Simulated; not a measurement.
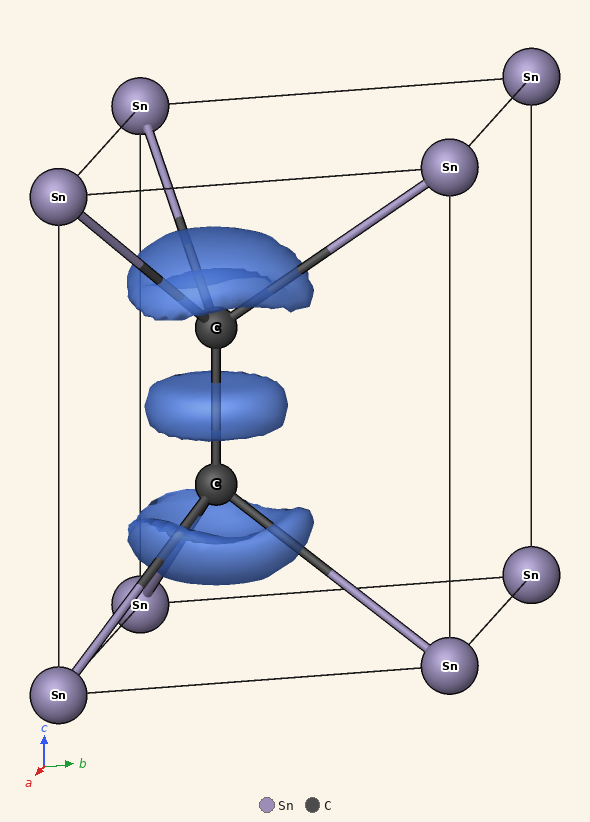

The picture shows: SnC2. Isosurface of the electron localisation function at 0.8 (blue), seen slightly off an axis. Only the valence region is drawn (cores and ρ < 0.01 e/Å³ removed). Sticks mark near contacts.

Space group P-6m2; a structure generated by program, which may or may not match a known phase.

Level of theory: DFT PBE, scalar-relativistic, plane waves, PAW.

In a PAW calculation such maps are meaningful between the atoms, not at the nuclei.

Q: Where are the electrons localised?

A: At this value the surface marks out one region between bonded C–C atoms and two regions wrapped around C (the valence shell of each), counted in one cell of 3 atoms. Any copies at cell faces, edges or corners count once.

Values along some short contacts:
C–C (1.31 Å): the ELF peaks at about 0.90 between the atoms. Sn–C (2.41 Å): the ELF peaks at about 0.85 in the valence shell of C, 0.7 Å from its nucleus, and is about 0.40 at the midpoint.

Timing: the PBE cell relaxation behind this (3 atoms in its input) needed 81 s of wall time on one thread of AMD EPYC 7R43 (Zen 3), with a peak memory of 0.55 GiB. The host was shared, so the time is rough. The program was a development build.
